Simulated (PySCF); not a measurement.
**Sm²⁴⁺: atomic calculation**

Sm²⁴⁺, configuration 1s2 2s2 2p6 3s2 3p6 3d10 4s2 4p6 4d2, multiplicity 3. Computed at this level: unrestricted PBE0, even-tempered 18s12p9d4f3g, non-relativistic, point nucleus (PySCF).

## Input
```python
from pyscf import gto, scf, dft, mp, cc
mol = gto.M(atom="Sm 0 0 0", charge=24, spin=2, symmetry="D2h",
            basis=gto.etbs([(0, 18, 1.6, 2.5), (1, 12, 2.1, 2.5), (2, 9, 2.1, 2.5), (3, 4, 8.7, 2.7), (4, 3, 13, 2.7)]))
mf = dft.UKS(mol, xc="PBE0")
mf.irrep_nelec = {'Ag': (7, 6), 'B1g': (2, 1), 'B2g': (1, 1), 'B3g': (1, 1), 'B1u': (3, 3), 'B2u': (3, 3), 'B3u': (3, 3)}
mf.kernel()
```

The script is an equivalent of what the driver set up; the driver started from orbitals of its own, so the log can be shorter than this script's would be, and it computed the properties (radii, ⟨L²⟩, response) afterwards. It held the occupations shell by shell, which the script's counts by irreducible representation don't always enforce.

## Output (extracts)
```
damping factor = 0
level_shift factor = 0
DIIS = <class 'pyscf.scf.diis.CDIIS'>
diis_start_cycle = 1
diis_space = 10
diis_damp = 0
SCF conv_tol = 1e-09
SCF conv_tol_grad = None
number electrons alpha = 20  beta = 18
XC functionals = PBE0
    C. Adamo and V. Barone.,  J. Chem. Phys. 110, 6158 (1999)
    M. Ernzerhof and G. E. Scuseria.,  J. Chem. Phys. 110, 5029 (1999)
cycle= 1 E= -9779.07083228437  delta_E= -0.0122  |g|= 0.0205  |ddm|= 0.0687
cycle= 2 E= -9779.07084737919  delta_E= -1.51e-05  |g|= 0.00124  |ddm|= 0.00445
cycle= 3 E= -9779.07084745934  delta_E= -8.02e-08  |g|= 0.000233  |ddm|= 0.000212
cycle= 4 E= -9779.07084746037  delta_E= -1.03e-09  |g|= 4.4e-05  |ddm|= 3.5e-05
cycle= 5 E= -9779.07084746039  delta_E= -1.82e-11  |g|= 9.32e-07  |ddm|= 3.19e-06
converged SCF energy = -9779.07084746039  <S^2> = 2.0004076  2S+1 = 3.0002717
```

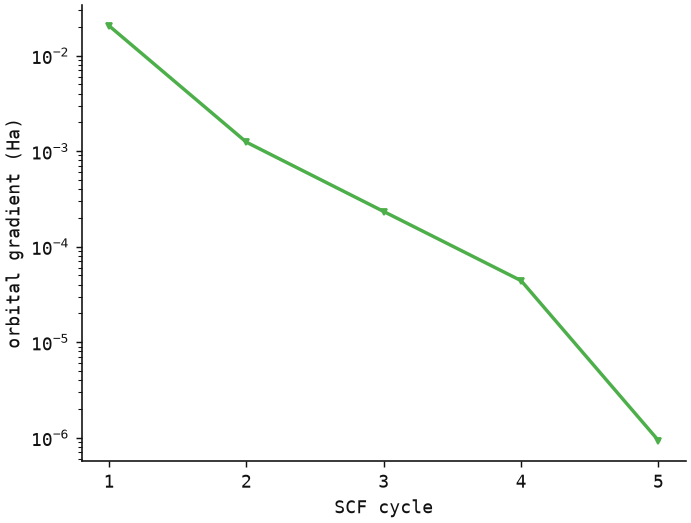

Figure 1. Convergence: orbital gradient against the SCF cycle. The residual falls at every step. It goes from 0.021 to 9.3×10⁻⁷ in 5 steps.

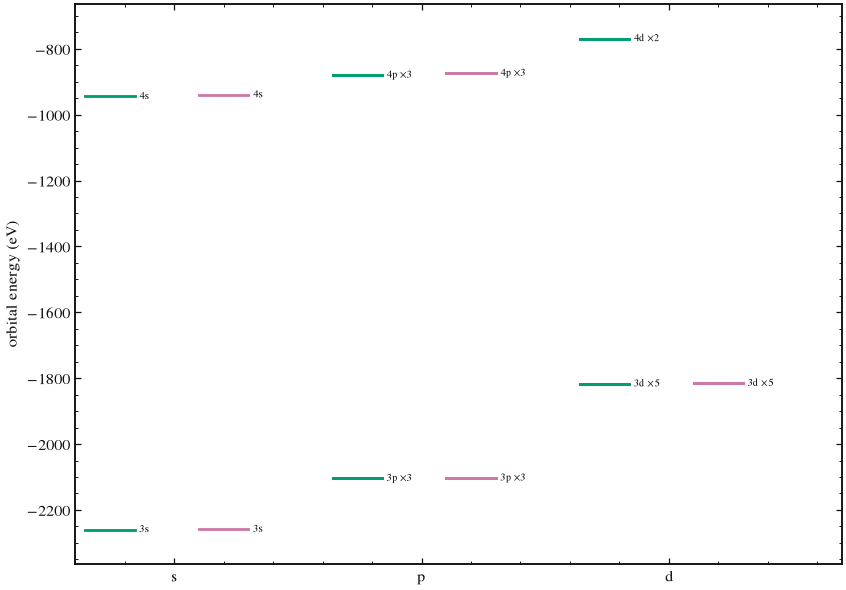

Figure 2. Orbital energies of the mean field, from the top down to −2260 eV, by angular momentum, α spin at the left of each column and β at the right; ×n counts the orbitals under one label. The highest filled orbital is 4d α at −768.9 eV, the lowest empty one d α at −757.2 eV.

## Results in brief

```
      quantity                      value
       outcome                  converged
  total energy         −9779.0708 hartree
kinetic energy          9777.4319 hartree
          ⟨S²⟩                      2.000
          ⟨L²⟩                      12.00
SCF iterations                          5
      hardware  1 CPU thread, shared host
      CPU time    3.9 s (integrals apart)
```

## Remarks

Relativity is left out, which matters for an atom this heavy.
